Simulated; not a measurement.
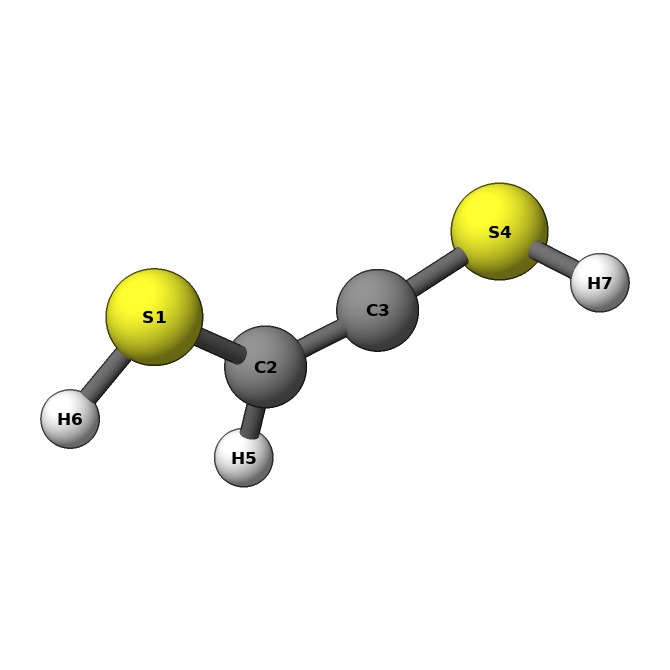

The questions are on Mulliken charges. Charge +1, singlet. The computed structure is the end point of a PBE0-D4/def2-TZVP optimisation. No frequency run is at hand to confirm it as a minimum. Level of theory: RKS PBE0-D4/def2-TZVP.

> Which atom carries the highest charge (most positive or least negative)?

H5 (0.24 e).

> And the lowest?

C2 (−0.05 e).

Give the Mulliken charges atom by atom.

| atom | value (e) |
| --- | --- |
| S1 | 0.08 |
| C2 | −0.05 |
| C3 | 0.05 |
| S4 | 0.23 |
| H5 | 0.24 |
| H6 | 0.22 |
| H7 | 0.23 |

Mulliken values depend strongly on the basis set and can even reverse the polarity of a bond.

Time and hardware: the PBE0-D4/def2-TZVP run behind this (7 atoms in its input) took 34 s (wall time) on 2 threads of Arm Neoverse V2. The host was shared with other jobs. The program was a development build.
